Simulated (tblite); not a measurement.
## Geometry relaxation of C$_{5}$H$_{11}$Si$_{2}$

C$_{5}$H$_{11}$Si$_{2}$, multiplicity 2, computed with GFN2-xTB geometry optimisation, gas phase (tblite 0.8.0).

It belongs to a series of runs on one base structure; here: H removed from sp3 C.

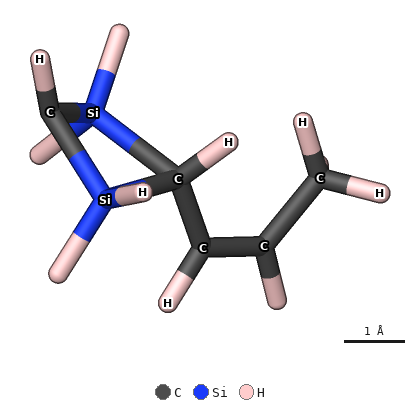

*The structure as given in the input (stick view, seen at a tilt).*

### Input
```
{"job": {"kind": "relax", "xc": "GFN2-xTB", "basis": "xTB"}, "charge": 0, "multiplicity": 2}
C      2.647800    -0.146100     0.675300
C      2.021200     0.092100    -0.678300
C      0.740400     0.011500    -1.013400
C     -0.333900    -0.339100    -0.060900
Si    -1.320200     1.105200     0.727000
C     -2.843300     0.205000     0.434400
Si    -2.051200    -0.804900    -0.811600
H      1.912200    -0.332900     1.466400
H      3.327700    -0.999800     0.630200
H      3.211500     0.738000     0.976400
H      2.737000     0.350400    -1.450600
H      0.463900     0.223500    -2.051900
H     -0.057300    -1.107700     0.691100
H     -1.028900     1.294400     2.158800
H     -1.270400     2.372100    -0.066100
H     -3.537900    -0.125000     1.201200
H     -2.252900    -0.278000    -2.177200
H     -2.374300    -2.252400    -0.662400
```

The first line tells a small driver script what to run in tblite; the rest is the geometry in Å.

Launch command:
```bash
OMP_NUM_THREADS=1 python <driver script> task.json out
```

### Output
```
step      E/eV     max force
  0    -533.54328    3.107
  1    -533.75605    1.069
  2    -533.81529    0.589
  3    -533.85928    0.605
  4    -533.89377    0.592
  5    -533.92192    0.489
  6    -533.94197    0.319
  7    -533.95643    0.273
  8    -533.97151    0.427
  9    -533.98656    0.330
 10    -533.99592    0.232
 11    -534.00327    0.227
 12    -534.00908    0.191
 13    -534.01303    0.169
 14    -534.01590    0.141
 15    -534.01792    0.108
 16    -534.01952    0.109
 17    -534.02087    0.093
 18    -534.02202    0.094
 19    -534.02319    0.094
 20    -534.02448    0.135
 21    -534.02584    0.135
 22    -534.02728    0.091
 23    -534.02890    0.090
 24    -534.03063    0.096
 25    -534.03224    0.102
 26    -534.03351    0.088
 27    -534.03451    0.080
 28    -534.03546    0.088
 29    -534.03644    0.082
 30    -534.03745    0.069
 31    -534.03848    0.080
 32    -534.03957    0.085
 33    -534.04075    0.071
 34    -534.04202    0.077
 35    -534.04324    0.091
 36    -534.04434    0.089
 37    -534.04535    0.081
 38    -534.04633    0.083
 39    -534.04727    0.091
 40    -534.04814    0.078
 41    -534.04900    0.076
 42    -534.04994    0.091
 43    -534.05094    0.078
 44    -534.05178    0.059
 45    -534.05228    0.049
 46    -534.05260    0.045
 47    -534.05287    0.044
 48    -534.05314    0.038
 49    -534.05336    0.034
 50    -534.05351    0.024
 51    -534.05363    0.026
 52    -534.05377    0.026
 53    -534.05396    0.040
 54    -534.05422    0.046
 55    -534.05454    0.041
 56    -534.05484    0.040
 57    -534.05509    0.034
 58    -534.05528    0.035
 59    -534.05545    0.032
 60    -534.05565    0.031
 61    -534.05587    0.040
 62    -534.05611    0.039
 63    -534.05635    0.043
 64    -534.05657    0.036
 65    -534.05674    0.031
 66    -534.05688    0.029
 67    -534.05699    0.022
 68    -534.05708    0.023
 69    -534.05717    0.027
 70    -534.05726    0.022
 71    -534.05735    0.028
 72    -534.05744    0.027
 73    -534.05753    0.022
 74    -534.05763    0.026
 75    -534.05771    0.020
 76    -534.05776    0.014
 77    -534.05780    0.012
 78    -534.05782    0.012
 79    -534.05785    0.012
 80    -534.05787    0.017
 81    -534.05789    0.018
 82    -534.05790    0.016
 83    -534.05793    0.011
 84    -534.05795    0.010
 85    -534.05796    0.012
 86    -534.05798    0.013
 87    -534.05800    0.012
 88    -534.05804    0.013
 89    -534.05808    0.012
 90    -534.05812    0.011
 91    -534.05814    0.009
```

### Trajectory as extended XYZ (Å, eV, eV/Å), 6 of the 92 frames kept, from step=0 to step=91
```
18
Properties=species:S:1:pos:R:3:forces:R:3 step=0 energy=-533.54328
C     2.6478   -0.1461    0.6753   -0.4300   0.0640  -0.0440
C     2.0212    0.0921   -0.6783    0.4550  -0.0240   0.1950
C     0.7404    0.0115   -1.0134    0.0450  -0.1170   0.2580
C    -0.3339   -0.3391   -0.0609   -0.5750  -0.4660  -0.4380
Si   -1.3202    1.1052    0.7270    1.6330   2.2370   1.2660
C    -2.8433    0.2050    0.4344   -2.1750   0.0580   1.2760
Si   -2.0512   -0.8049   -0.8116    0.2770  -2.4280  -1.9180
H     1.9122   -0.3329    1.4664    0.0730   0.0050  -0.3410
H     3.3277   -0.9998    0.6302   -0.0120   0.1210  -0.0220
H     3.2115    0.7380    0.9764    0.0910  -0.0700  -0.1010
H     2.7370    0.3504   -1.4506    0.0550  -0.0220   0.0360
H     0.4639    0.2235   -2.0519   -0.0370  -0.0310   0.4810
H    -0.0573   -1.1077    0.6911    0.0720   0.6630  -0.4570
H    -1.0289    1.2944    2.1588    0.1210   0.1910  -0.1170
H    -1.2704    2.3721   -0.0661    0.1520  -0.4610   0.2970
H    -3.5379   -0.1250    1.2012    0.0120   0.1580  -0.2990
H    -2.2529   -0.2780   -2.1772    0.1330  -0.1740   0.1980
H    -2.3743   -2.2524   -0.6624    0.1110   0.2960  -0.2700
18
Properties=species:S:1:pos:R:3:forces:R:3 step=18 energy=-534.02202
C     2.6192   -0.1441    0.6708   -0.0150  -0.0060  -0.0400
C     2.0054    0.0926   -0.6720   -0.0530   0.0090  -0.0190
C     0.7145    0.0285   -0.9864   -0.0640   0.0490   0.0190
C    -0.4006   -0.3259   -0.0879   -0.0170  -0.0400  -0.0160
Si   -1.2855    1.1660    0.8320    0.0360  -0.0330  -0.0080
C    -2.8209    0.1778    0.4593   -0.0020   0.0520  -0.0270
Si   -2.0716   -0.9372   -0.8451    0.0930  -0.0140   0.0000
H     1.8720   -0.3356    1.4362   -0.0010   0.0100  -0.0340
H     3.3026   -0.9933    0.6246    0.0110   0.0070   0.0280
H     3.1981    0.7327    0.9643    0.0000  -0.0340   0.0130
H     2.7165    0.3401   -1.4517   -0.0020   0.0160   0.0290
H     0.4280    0.2783   -2.0013   -0.0090   0.0010   0.0080
H    -0.0532   -1.0189    0.6797   -0.0170   0.0040  -0.0110
H    -0.8742    1.4376    2.2116    0.0110  -0.0340   0.0370
H    -1.1375    2.3995    0.0562   -0.0010   0.0070  -0.0120
H    -3.6262   -0.0646    1.1377   -0.0030   0.0400  -0.0190
H    -2.2457   -0.4532   -2.2187    0.0060   0.0040  -0.0040
H    -2.3496   -2.3741   -0.8210    0.0250  -0.0380   0.0570
18
Properties=species:S:1:pos:R:3:forces:R:3 step=36 energy=-534.04434
C     2.5892   -0.1516    0.6478    0.0010   0.0130   0.0110
C     1.9794    0.1446   -0.6830    0.0000  -0.0150  -0.0050
C     0.6867    0.0660   -0.9861    0.0050  -0.0140  -0.0100
C    -0.3985   -0.3498   -0.0822    0.0380   0.0380   0.0000
Si   -1.2607    1.1488    0.8462    0.0260  -0.0430   0.0020
C    -2.8202    0.2386    0.3875   -0.0340   0.0450  -0.0050
Si   -2.0572   -0.9728   -0.8242    0.0810   0.0070   0.0080
H     1.8290   -0.3430    1.3985    0.0070  -0.0230   0.0290
H     3.2499   -1.0173    0.5842    0.0080   0.0060   0.0000
H     3.1851    0.6988    0.9767    0.0490   0.0090   0.0020
H     2.6851    0.4425   -1.4488   -0.0090   0.0090   0.0030
H     0.3830    0.3547   -1.9855   -0.0450  -0.0050   0.0270
H    -0.0264   -1.0415    0.6744    0.0060   0.0160  -0.0520
H    -0.8412    1.3206    2.2424   -0.0400   0.0210   0.0080
H    -1.0253    2.3988    0.1194   -0.0110   0.0050   0.0230
H    -3.6921    0.0837    1.0088    0.0280   0.0020  -0.0170
H    -2.2024   -0.6048   -2.2337   -0.0380  -0.0160  -0.0310
H    -2.2719   -2.4099   -0.6543   -0.0710  -0.0530   0.0070
18
Properties=species:S:1:pos:R:3:forces:R:3 step=55 energy=-534.05454
C     2.6090   -0.1507    0.6314   -0.0030  -0.0110  -0.0160
C     1.9773    0.1776   -0.6835   -0.0040   0.0340   0.0150
C     0.6832    0.0868   -0.9791    0.0070  -0.0080  -0.0070
C    -0.3908   -0.3641   -0.0775    0.0220   0.0030  -0.0060
Si   -1.2535    1.1303    0.8592   -0.0110   0.0000   0.0090
C    -2.8201    0.2838    0.3128   -0.0150   0.0260   0.0220
Si   -2.0483   -1.0008   -0.8175   -0.0030   0.0250   0.0100
H     1.8616   -0.3441    1.3960    0.0320   0.0190   0.0060
H     3.2482   -1.0302    0.5377    0.0110   0.0000   0.0000
H     3.2368    0.6790    0.9583   -0.0200  -0.0220  -0.0030
H     2.6692    0.5237   -1.4420   -0.0160  -0.0230  -0.0020
H     0.3618    0.4062   -1.9633   -0.0130  -0.0100   0.0070
H    -0.0002   -1.0657    0.6587    0.0080   0.0170   0.0100
H    -0.9224    1.2538    2.2850   -0.0050   0.0000  -0.0050
H    -0.9530    2.4058    0.2028   -0.0010  -0.0160   0.0060
H    -3.7286    0.1810    0.8908    0.0010  -0.0040  -0.0240
H    -2.2027   -0.7580   -2.2529    0.0120   0.0100  -0.0200
H    -2.3362   -2.4083   -0.5285   -0.0020  -0.0410  -0.0020
18
Properties=species:S:1:pos:R:3:forces:R:3 step=73 energy=-534.05753
C     2.6379   -0.1513    0.6116   -0.0050   0.0000  -0.0030
C     1.9690    0.1807   -0.6833    0.0100  -0.0170  -0.0080
C     0.6702    0.0873   -0.9540    0.0100  -0.0050  -0.0130
C    -0.3940   -0.3657   -0.0423    0.0130  -0.0100  -0.0100
Si   -1.2733    1.1251    0.8775   -0.0140   0.0170   0.0010
C    -2.8337    0.3018    0.2767   -0.0010   0.0060   0.0080
Si   -2.0387   -1.0059   -0.8096   -0.0070   0.0020  -0.0020
H     1.9174   -0.3344    1.4038    0.0010   0.0030  -0.0050
H     3.2667   -1.0366    0.4986    0.0000   0.0140   0.0050
H     3.2819    0.6750    0.9133    0.0030  -0.0190   0.0100
H     2.6435    0.5179   -1.4609   -0.0080   0.0040  -0.0050
H     0.3321    0.4029   -1.9334   -0.0010   0.0110  -0.0080
H     0.0054   -1.0593    0.6960    0.0060  -0.0040   0.0130
H    -0.9869    1.2281    2.3140   -0.0080   0.0050   0.0070
H    -0.9382    2.4027    0.2436   -0.0060  -0.0010   0.0070
H    -3.7735    0.2260    0.8055   -0.0040   0.0020   0.0040
H    -2.1496   -0.7777   -2.2529    0.0070  -0.0020  -0.0030
H    -2.3450   -2.4102   -0.5160    0.0040  -0.0090   0.0010
18
Properties=species:S:1:pos:R:3:forces:R:3 step=91 energy=-534.05814
C     2.6423   -0.1598    0.6029    0.0050  -0.0030   0.0040
C     1.9720    0.1739   -0.6908    0.0030   0.0020   0.0060
C     0.6707    0.0936   -0.9530    0.0040   0.0020   0.0000
C    -0.3912   -0.3547   -0.0348    0.0030  -0.0050  -0.0070
Si   -1.2826    1.1306    0.8824   -0.0060   0.0040  -0.0020
C    -2.8375    0.3009    0.2742   -0.0010   0.0000  -0.0030
Si   -2.0319   -1.0071   -0.8038    0.0020  -0.0010  -0.0020
H     1.9228   -0.3383    1.3968   -0.0030  -0.0030  -0.0040
H     3.2681   -1.0467    0.4908    0.0010  -0.0060   0.0000
H     3.2908    0.6627    0.9046    0.0040   0.0000   0.0000
H     2.6452    0.5061   -1.4717   -0.0070   0.0030  -0.0010
H     0.3292    0.4145   -1.9298   -0.0020   0.0000  -0.0010
H     0.0121   -1.0462    0.7039    0.0000   0.0050   0.0070
H    -1.0243    1.2311    2.3246    0.0050   0.0030   0.0000
H    -0.9519    2.4139    0.2585   -0.0010   0.0010   0.0020
H    -3.7833    0.2322    0.7932   -0.0040  -0.0060  -0.0030
H    -2.1280   -0.7869   -2.2497   -0.0060   0.0020   0.0020
H    -2.3312   -2.4135   -0.5100    0.0020   0.0040   0.0030
```

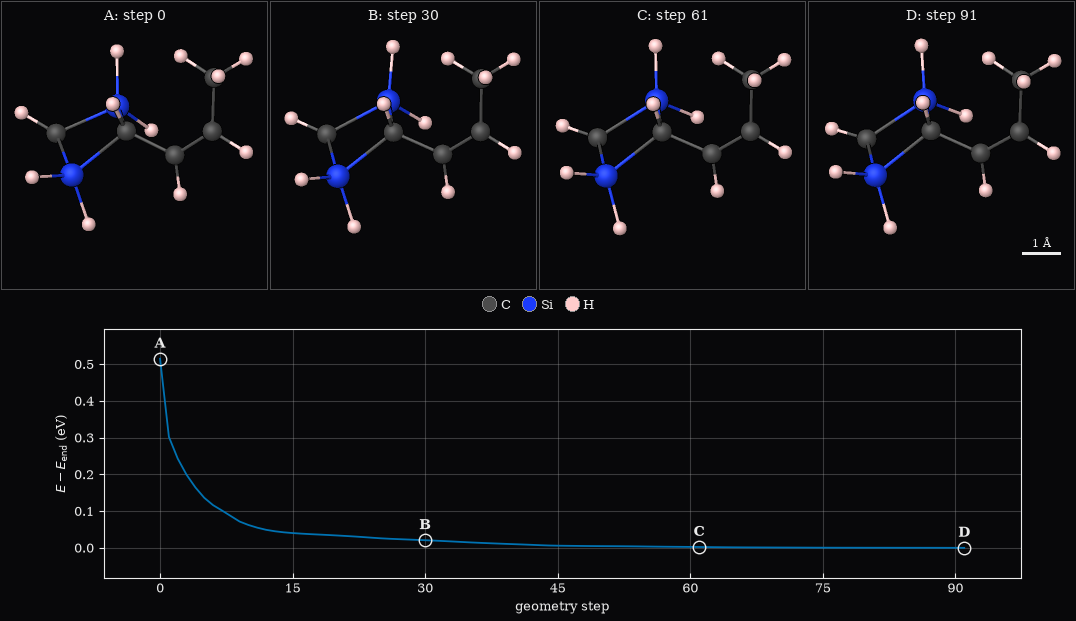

*Frames of the relaxation (ball-and-stick view, seen at a tilt) above the curves, on which the letters mark them (steps are counted from 0).*

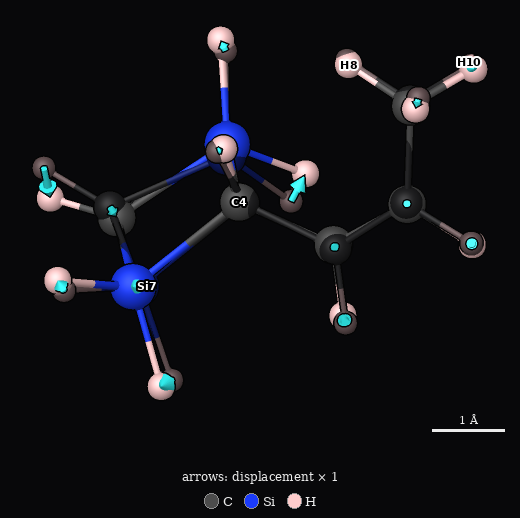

*Start (faint) and end (solid) with the displacements as teal arrows, at true length (ball-and-stick view, seen at a tilt). The two geometries are laid on each other by the best rigid fit.*

The atom that moves furthest after the best rigid fit is H16 (0.60 Å). Largest moves by element: H 0.60 Å, Si 0.20 Å, C 0.19 Å. Distances before and after: C6–Si7 1.789 → 1.877 Å, Si5–C6 1.793 → 1.864 Å, C4–Si5 1.918 → 1.960 Å, Si5–H15 1.496 → 1.465 Å. Among the angles that change: Si5–C4–Si7 83.3° → 93.2°, Si5–C6–Si7 91.2° → 98.0°, C6–Si5–H14 113.0° → 119.8°. The energy falls by 0.515 eV in 91 geometry steps. Largest force component: 2.4 eV/Å at the start, 0.007 eV/Å at the end. (Atoms are counted from 1 in the order of the input.)

### Summary

| quantity | value |
| --- | --- |
| outcome | converged |
| total energy | −534.0581 eV |
| hardware | 1 CPU thread, shared host |
| wall time | 0.62 s |
| peak memory | 0.18 GiB |

Hardware used: one thread of Arm Neoverse V2. The machine was shared with other jobs.
